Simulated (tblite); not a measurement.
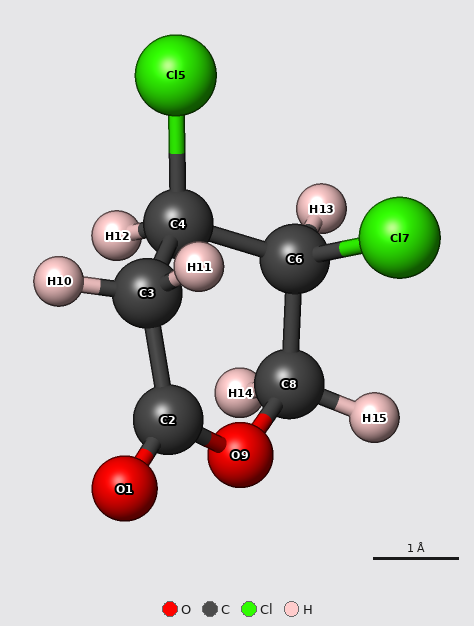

**Figure 1.** The structure as given in the input (ball-and-stick view, seen at a tilt; atoms are numbered from 1 in the order of the input). Bond lengths as drawn: C–C 1.52 Å, C–Cl 1.79 Å, C–H 1.09 to 1.10 Å and C–O 1.20 to 1.41 Å.

# Molecular dynamics of C5H6Cl2O2 (part 1 of 3)

- system: C5H6Cl2O2
- method: GFN2-xTB Langevin dynamics, gas phase (tblite 0.8.0)

**Input**
```
{"job": {"kind": "md", "xc": "GFN2-xTB", "basis": "xTB", "temperature": 600, "steps": 2000, "every": 50}, "charge": 0, "multiplicity": 1}
O     -1.097241    -2.152498     1.581665
C     -0.559800    -1.296600     0.940209
C     -1.354323    -0.226043     0.204040
C     -0.560914     0.484654    -0.874138
Cl    -1.456559     1.918058    -1.474759
C      0.796089     0.891562    -0.322990
Cl     0.607438     1.986372     1.083891
C      1.531052    -0.375455     0.098300
O      0.778980    -1.254568     0.909324
H     -2.255068    -0.689112    -0.200180
H     -1.670930     0.496140     0.962813
H     -0.412093    -0.160386    -1.745791
H      1.384870     1.437165    -1.062715
H      1.841001    -0.923330    -0.802284
H      2.423085    -0.127969     0.680701
```

The first line tells a small driver script what to run in tblite; the rest is the geometry in Å.

Run on 1 CPU thread, shared host.

Launch command:
```bash
OMP_NUM_THREADS=1 python <driver script> task.json out
```

**Log**
```
t/fs     T/K      E/eV
    0.0   478.5   -843.88128
   25.0   289.9   -843.19420
   50.0   369.7   -843.05882
   75.0   282.0   -843.15807
  100.0   402.2   -843.13103
  125.0   418.7   -843.16700
  150.0   492.8   -843.11977
  175.0   487.7   -843.07951
  200.0   405.4   -842.97004
  225.0   554.2   -843.04649
  250.0   450.5   -842.87904
  275.0   470.5   -843.12160
  300.0   596.5   -843.13915
  325.0   500.3   -843.04264
  350.0   690.3   -843.22814
  375.0   526.1   -843.00935
  400.0   471.6   -842.70007
  425.0   516.7   -842.91879
  450.0   498.7   -842.76225
  475.0   627.3   -843.02218
  500.0   520.2   -842.90772
  525.0   499.8   -842.88446
  550.0   577.8   -843.09006
  575.0   565.7   -842.81369
  600.0   529.7   -842.76320
  625.0   708.2   -843.02594
  650.0   612.9   -843.03937
  675.0   440.4   -842.76506
  700.0   457.1   -843.02889
  725.0   493.2   -843.07864
  750.0   683.8   -843.15531
  775.0   595.0   -842.88442
  800.0   754.5   -842.91777
  825.0   726.7   -842.78978
  850.0   586.5   -842.81431
  875.0   551.2   -842.94761
  900.0   596.1   -842.85619
  925.0   525.1   -842.88126
  950.0   598.8   -842.93188
  975.0   550.0   -842.83140
 1000.0   599.4   -842.81776
```

**Trajectory as extended XYZ (Å, eV, eV/Å), 41 frames, from step=0 to step=40**
```
15
Properties=species:S:1:pos:R:3:forces:R:3 step=0 time_fs=0.0 energy=-843.88128 temperature=478.5
O    -1.0972   -2.1525    1.5817   -0.0043   0.0035   0.0010
C    -0.5598   -1.2966    0.9402    0.0013  -0.0059   0.0012
C    -1.3543   -0.2260    0.2040    0.0083   0.0010  -0.0009
C    -0.5609    0.4847   -0.8741    0.0012   0.0028  -0.0051
Cl   -1.4566    1.9181   -1.4748    0.0032   0.0000   0.0019
C     0.7961    0.8916   -0.3230   -0.0046   0.0020  -0.0041
Cl    0.6074    1.9864    1.0839   -0.0032   0.0011  -0.0066
C     1.5311   -0.3755    0.0983   -0.0078   0.0004  -0.0002
O     0.7790   -1.2546    0.9093   -0.0060  -0.0075  -0.0001
H    -2.2551   -0.6891   -0.2002    0.0005  -0.0039   0.0044
H    -1.6709    0.4961    0.9628   -0.0033  -0.0014   0.0090
H    -0.4121   -0.1604   -1.7458    0.0065   0.0035   0.0003
H     1.3849    1.4372   -1.0627    0.0029   0.0024   0.0007
H     1.8410   -0.9233   -0.8023    0.0028   0.0008   0.0015
H     2.4231   -0.1280    0.6807    0.0023   0.0012  -0.0029
15
Properties=species:S:1:pos:R:3:forces:R:3 step=1 time_fs=25.0 energy=-843.19420 temperature=289.9
O    -1.1147   -2.0448    1.5817   -0.8547  -1.0785   1.2889
C    -0.5707   -1.2149    0.9341    0.8379  -0.9683  -0.6217
C    -1.3616   -0.1794    0.2267    0.5201  -0.1198  -1.1770
C    -0.4957    0.4989   -0.8616   -0.5786   0.0506   0.3828
Cl   -1.4573    1.9393   -1.4288    0.6381  -0.4798  -0.1769
C     0.8859    0.8783   -0.3017   -0.2918   1.0100  -1.0530
Cl    0.4885    1.9404    1.0753    0.5980   0.2433   0.2383
C     1.6218   -0.3679    0.0949   -0.8250  -1.4238   0.8240
O     0.7458   -1.3931    0.7632    1.0882   1.7439  -1.2509
H    -2.2393   -0.6594   -0.2190    0.2541  -0.2408  -0.3359
H    -1.8349    0.3627    1.0146    0.1437   1.3450   0.3679
H    -0.3344   -0.2426   -1.6595   -0.3191   0.4684  -0.1641
H     1.5720    1.4318   -1.0555   -1.2591  -0.4828   1.0890
H     2.0622   -0.7983   -0.8538   -0.2490   0.0287   1.2836
H     2.3223   -0.1568    0.9175    0.2972  -0.0964  -0.6949
15
Properties=species:S:1:pos:R:3:forces:R:3 step=2 time_fs=50.0 energy=-843.05882 temperature=369.7
O    -1.1990   -2.0135    1.6828    0.5653   0.9910  -1.4264
C    -0.6600   -1.2895    0.8674   -0.2003  -0.4877   0.7029
C    -1.3419   -0.1413    0.1354   -2.6441  -0.4989   1.1383
C    -0.5601    0.5737   -0.9405    0.4128  -1.5664   1.3781
Cl   -1.4537    1.9351   -1.4285   -0.5939   1.2626  -0.8683
C     0.7254    0.9023   -0.2441    1.6955   0.8234  -1.0477
Cl    0.4056    1.9662    1.1806    0.4377   0.0048  -0.5098
C     1.4833   -0.3417    0.1393   -1.2611  -1.2659   0.8694
O     0.6470   -1.4573    0.5884    0.5399   0.5792  -0.0423
H    -2.3544   -0.4506   -0.2397    0.8490  -0.3598  -0.0530
H    -1.7123    0.5315    0.9610    0.7609  -0.0925  -0.6195
H    -0.3277   -0.1310   -1.7418   -0.2158   0.1859  -0.4111
H     1.5103    1.2632   -0.9775   -1.0358   1.2131   0.7972
H     1.9714   -0.6798   -0.7924    0.3459  -0.2468   0.8757
H     2.0876   -0.0642    1.0267    0.3440  -0.5419  -0.7834
15
Properties=species:S:1:pos:R:3:forces:R:3 step=3 time_fs=75.0 energy=-843.15807 temperature=282.0
O    -1.2209   -2.0456    1.6499    0.1237  -0.3326  -0.2724
C    -0.7076   -1.3387    0.8290   -1.0197   0.8412   0.7304
C    -1.5208   -0.1967    0.1917   -1.0471   0.5710   0.0914
C    -0.6890    0.5512   -0.8547   -0.4220  -0.4728   0.2985
Cl   -1.5452    2.0247   -1.5063    0.3618  -0.7092   0.1985
C     0.6308    0.9196   -0.2157    0.0857  -1.0003   0.4516
Cl    0.3000    1.9757    1.2500    0.6082  -0.4048  -0.9221
C     1.4235   -0.3872    0.1653   -2.0205   0.3760   1.2145
O     0.5507   -1.5147    0.4468    0.7647   0.5308   0.2102
H    -2.4696   -0.6640   -0.1860    0.9143   0.2822  -0.1274
H    -1.9386    0.5488    0.9441    0.8639  -0.9321  -0.4931
H    -0.4249   -0.1336   -1.6712   -0.4098   0.2671  -0.2637
H     1.2829    1.2929   -0.9772    0.2922   1.4854  -0.0440
H     1.9402   -0.7792   -0.7008    0.8386   0.3741   0.2379
H     1.9460   -0.0890    1.1307    0.0659  -0.8760  -1.3104
15
Properties=species:S:1:pos:R:3:forces:R:3 step=4 time_fs=100.0 energy=-843.13103 temperature=402.2
O    -1.2699   -2.0136    1.6529    0.8169  -0.0388  -0.1152
C    -0.7456   -1.2663    0.8705   -2.2338   0.0551   0.2357
C    -1.6855   -0.2315    0.1518    1.3802   0.5847   0.5036
C    -0.8029    0.5476   -0.8039   -0.6184   0.0343  -1.5188
Cl   -1.5390    2.0731   -1.4904   -0.2137  -0.3920   0.2355
C     0.5090    0.9652   -0.2003    0.7423  -1.1653  -0.2015
Cl    0.2530    1.9529    1.2489    0.0114   0.3957  -0.1479
C     1.2905   -0.3100    0.2216   -0.0750   0.9521   0.1872
O     0.4858   -1.4283    0.3832   -0.5393  -0.4999   1.1582
H    -2.4550   -0.8698   -0.2425   -0.1768  -0.1264  -0.8159
H    -2.2352    0.4861    0.7617    0.3684  -0.2168   0.6531
H    -0.6233   -0.0707   -1.7045    0.1523   0.1940   0.2365
H     1.1802    1.3860   -0.9642   -0.4932   0.8373   0.4196
H     1.8963   -0.6488   -0.6107    0.8955   0.3465   0.1505
H     1.8090    0.0124    1.1785   -0.0168  -0.9607  -0.9805
15
Properties=species:S:1:pos:R:3:forces:R:3 step=5 time_fs=125.0 energy=-843.16700 temperature=418.7
O    -1.2842   -1.9977    1.7641   -0.7808   0.4658  -1.1239
C    -0.9032   -1.3015    0.8555   -0.2143   0.5886   0.8764
C    -1.6955   -0.2200    0.0774    1.0052  -0.9350  -0.7642
C    -0.8318    0.5779   -0.9231   -0.0082   0.0325   1.9277
Cl   -1.5442    2.0904   -1.4522   -0.8074   0.6963  -0.1121
C     0.4695    0.9655   -0.1999    0.7605   0.2022  -1.3798
Cl    0.1556    2.0105    1.2711   -0.0368  -0.4669  -0.7348
C     1.2382   -0.3131    0.2241   -1.9991   1.2927   0.3036
O     0.3816   -1.3855    0.5545    1.0168  -0.5664  -0.1757
H    -2.5321   -0.6386   -0.4332   -0.5668  -0.7522  -0.5091
H    -2.1323    0.4046    0.7777   -0.6354   1.4561   1.6293
H    -0.7730    0.0306   -1.8326    0.8766  -0.6850  -0.6038
H     1.1001    1.5933   -0.9253   -0.6189  -0.7106   1.1041
H     1.8173   -0.6676   -0.5839    1.0859  -0.2306  -0.6018
H     1.7183   -0.0014    1.1393    0.9226  -0.3876   0.1641
15
Properties=species:S:1:pos:R:3:forces:R:3 step=6 time_fs=150.0 energy=-843.11977 temperature=492.8
O    -1.5049   -2.0177    1.6367   -0.9886  -1.2140   1.5250
C    -0.9225   -1.2667    0.9523    0.6793   0.6442  -2.3630
C    -1.6955   -0.2242    0.0845    2.2691   0.2009   1.0183
C    -0.7599    0.5595   -0.8265   -1.3771   0.0619  -0.8156
Cl   -1.6583    2.0823   -1.4298    0.4912  -0.6117   0.3158
C     0.5284    0.9493   -0.1109   -1.0422  -0.0101  -0.8210
Cl    0.0334    2.0750    1.2065    0.2094  -0.4917   0.5592
C     1.2538   -0.3898    0.2505   -1.8688   1.0129   0.3997
O     0.3972   -1.4709    0.7237    0.1942   1.5939  -0.4020
H    -2.3578   -0.7201   -0.5509   -1.3106  -1.0168  -0.5303
H    -2.2222    0.3498    0.8192   -0.3742   0.6480   0.1856
H    -0.7295   -0.0440   -1.7812    0.9268   0.6738   0.8956
H     1.0231    1.6847   -0.7595    0.7432  -0.8622   0.0255
H     1.7290   -0.6503   -0.6663    0.5466  -0.6995  -0.4805
H     1.9125   -0.2046    1.0651    0.9018   0.0704   0.4878
15
Properties=species:S:1:pos:R:3:forces:R:3 step=7 time_fs=175.0 energy=-843.07951 temperature=487.7
O    -1.6572   -2.0701    1.4922   -0.0676  -1.2650   0.8559
C    -0.9740   -1.3047    0.9005   -0.4004   1.0575  -0.9536
C    -1.6221   -0.2285    0.1074   -0.1052   3.1988   0.6108
C    -0.7341    0.6150   -0.8889   -0.6539  -2.2046   0.4407
Cl   -1.7014    2.0081   -1.3456    0.1121   0.5766  -0.2041
C     0.5630    0.9274   -0.0949   -1.6074   1.5906  -0.8958
Cl    0.0585    2.1074    1.2072    0.1339  -0.5262   0.3627
C     1.1731   -0.3602    0.3425    1.5449   0.0050  -0.2279
O     0.3391   -1.3057    0.9085    0.5082  -1.3416   0.9213
H    -2.4307   -0.5994   -0.4622   -1.0736  -0.4980  -0.2315
H    -2.0624    0.5215    0.9445    0.7543  -1.4155  -1.7591
H    -0.6700   -0.0166   -1.8672    0.6740   0.9931   1.5619
H     1.1669    1.6275   -0.6596    0.7144  -0.5519  -0.3737
H     1.6374   -0.7863   -0.5850   -0.1674   0.0269   0.4833
H     1.9825   -0.2630    1.1102   -0.3664   0.3543  -0.5911
15
Properties=species:S:1:pos:R:3:forces:R:3 step=8 time_fs=200.0 energy=-842.97004 temperature=405.4
O    -1.6897   -2.2331    1.2950    1.1493   1.2530  -0.5142
C    -1.0635   -1.3034    0.8116   -1.2160  -1.6563   0.2356
C    -1.7142   -0.2882   -0.0621   -0.1817   3.0237   0.3044
C    -0.7376    0.6211   -0.9025   -0.6117  -2.9452  -0.4017
Cl   -1.7377    1.9848   -1.3102    0.0814   0.7465  -0.7895
C     0.4922    0.9796   -0.1058   -0.7259   1.4809  -0.4669
Cl    0.0913    2.0854    1.2397   -0.1666   0.1456   0.2763
C     1.0703   -0.2677    0.4300    3.3694  -0.7013   0.0494
O     0.2194   -1.0952    1.1365   -0.1927  -0.6236   0.5024
H    -2.5558   -0.5413   -0.7610    0.6904  -0.2743   1.2313
H    -2.0741    0.5108    0.7677    0.0853  -1.6705  -1.5051
H    -0.3883   -0.0336   -1.8276   -0.6565   1.5103   1.2376
H     1.0853    1.5881   -0.7918    0.6797  -0.2624   0.2679
H     1.5308   -0.8052   -0.4499   -0.4705  -0.0219   0.4592
H     2.0194   -0.1034    1.1186   -1.8339  -0.0044  -0.8867
15
Properties=species:S:1:pos:R:3:forces:R:3 step=9 time_fs=225.0 energy=-843.04649 temperature=554.2
O    -1.6668   -2.3254    1.0442   -0.4310  -2.1323   1.0972
C    -1.0693   -1.3744    0.7157    1.4913   1.5789   0.7207
C    -1.7289   -0.4131   -0.1877   -0.5151   2.3689  -1.8773
C    -0.7968    0.6217   -0.8793    0.0745  -1.1180  -0.9620
Cl   -1.7431    2.1285   -1.3823    0.7271  -1.1086   0.1313
C     0.4807    0.9679   -0.1341   -2.1572   1.5264   0.7853
Cl    0.0632    2.0700    1.2911    0.1616  -0.2971  -0.4287
C     1.0283   -0.2825    0.4276    2.4593  -0.8989   0.5911
O     0.1823   -1.0391    1.2763   -1.1486  -0.1052  -1.5999
H    -2.2225   -0.9491   -1.0578    0.1478   0.3561   1.3277
H    -2.4999    0.2127    0.3506    0.5647  -1.0317  -0.1812
H    -0.3865    0.0222   -1.7583   -0.6185   1.2273   0.1901
H     1.0477    1.5965   -0.8050    0.7374  -0.1949   0.1394
H     1.4580   -0.8954   -0.3893   -0.6048  -0.2370  -0.0986
H     1.9722   -0.0780    1.0034   -0.8885   0.0661   0.1649
15
Properties=species:S:1:pos:R:3:forces:R:3 step=10 time_fs=250.0 energy=-842.87904 temperature=450.5
O    -1.5733   -2.4869    0.8764   -1.3113  -0.4216  -0.6405
C    -1.1503   -1.4241    0.5814    2.3876   0.9512   2.3961
C    -1.7403   -0.3310   -0.2500   -0.0931  -0.8472  -1.8653
C    -0.9054    0.7162   -0.9936    1.6416  -0.2790   3.3298
Cl   -1.6925    2.2656   -1.3750   -0.0556  -0.5254   0.0091
C     0.3385    0.9640    0.0017   -0.1493   0.4995  -2.1255
Cl   -0.0011    2.0209    1.3275   -0.5247   0.3402   0.8353
C     0.9221   -0.3680    0.4597    0.3837   0.6318  -0.4342
O     0.0522   -1.1008    1.2560   -0.7546  -0.2135  -1.2752
H    -2.2676   -0.9466   -0.9532   -0.7306  -0.1498  -0.9727
H    -2.4713    0.2388    0.2136   -1.4217   0.6855   1.7185
H    -0.4508    0.2690   -1.8195    0.4438  -0.3249  -1.7480
H     1.0552    1.5341   -0.6144    0.2023  -0.3434   0.1657
H     1.2962   -0.8972   -0.4291   -0.4750  -0.3596  -0.1341
H     1.8176   -0.2154    1.0294    0.4569   0.3561   0.7410
15
Properties=species:S:1:pos:R:3:forces:R:3 step=11 time_fs=275.0 energy=-843.12160 temperature=470.5
O    -1.7005   -2.5440    0.7029    0.5368   2.9344  -1.0547
C    -1.2391   -1.4318    0.4647    1.2866  -2.3363   2.4176
C    -1.8415   -0.2695   -0.2509    0.7500   0.1339  -0.2536
C    -0.8820    0.6695   -0.9399    2.0631   0.3863  -0.2541
Cl   -1.6317    2.3455   -1.2815    0.3444  -1.4017  -0.0595
C     0.4305    0.9400   -0.0720   -2.4103  -0.5968   0.1780
Cl   -0.1361    1.9666    1.3455    0.6040  -0.3524  -0.5501
C     0.9584   -0.3925    0.4967   -1.0759   0.7020  -0.9815
O    -0.0020   -1.1536    1.1521   -1.9398  -0.5465  -1.1479
H    -2.6054   -0.5918   -0.9072   -0.7550  -0.4906  -0.8161
H    -2.2884    0.3741    0.4495   -0.8911   0.4904   1.5616
H    -0.5225    0.1985   -1.8793   -0.3062   0.6253   0.1270
H     1.1453    1.4609   -0.6813    0.3334   0.3375   0.0932
H     1.4234   -0.9845   -0.2800    0.1591  -0.2027  -0.5896
H     1.6820   -0.1642    1.2124    1.3009   0.3171   1.3296
15
Properties=species:S:1:pos:R:3:forces:R:3 step=12 time_fs=300.0 energy=-843.13915 temperature=596.5
O    -1.7983   -2.4031    0.4867   -0.5075  -1.0847   0.4484
C    -1.2539   -1.3522    0.4535    0.2938   0.3281  -0.4413
C    -1.8709   -0.1645   -0.2225   -1.0806   0.9754  -0.2768
C    -0.8228    0.7076   -0.8289    2.5408  -0.5029  -3.1863
Cl   -1.4806    2.2582   -1.2600   -0.6014   1.0222  -0.4492
C     0.4529    0.9341   -0.0082   -1.9735  -0.5476   0.7558
Cl   -0.1933    1.8773    1.3490    0.3578   0.6348   1.0102
C     0.9381   -0.3859    0.5569    1.4197   1.8161   0.7060
O    -0.0318   -1.2040    1.0177   -1.5529  -1.4689   0.7445
H    -2.6697   -0.4369   -1.0055    1.1904   0.1124   1.2051
H    -2.3698    0.5080    0.5268    0.1214  -0.8400  -0.2356
H    -0.3805    0.3182   -1.8435   -1.0242   0.0205   1.2530
H     1.2413    1.4850   -0.4652    0.3270   0.4265  -0.5538
H     1.5361   -0.9259   -0.1674    0.4877  -0.0744  -0.2580
H     1.5326   -0.0537    1.4600    0.0014  -0.8174  -0.7222
```

The tblite run behind this (15 atoms in its input) took 14 s (wall time) on one thread of Intel Xeon 6975P-C, with a peak memory of 0.18 GiB. The machine was shared with other jobs, which can slow a run.
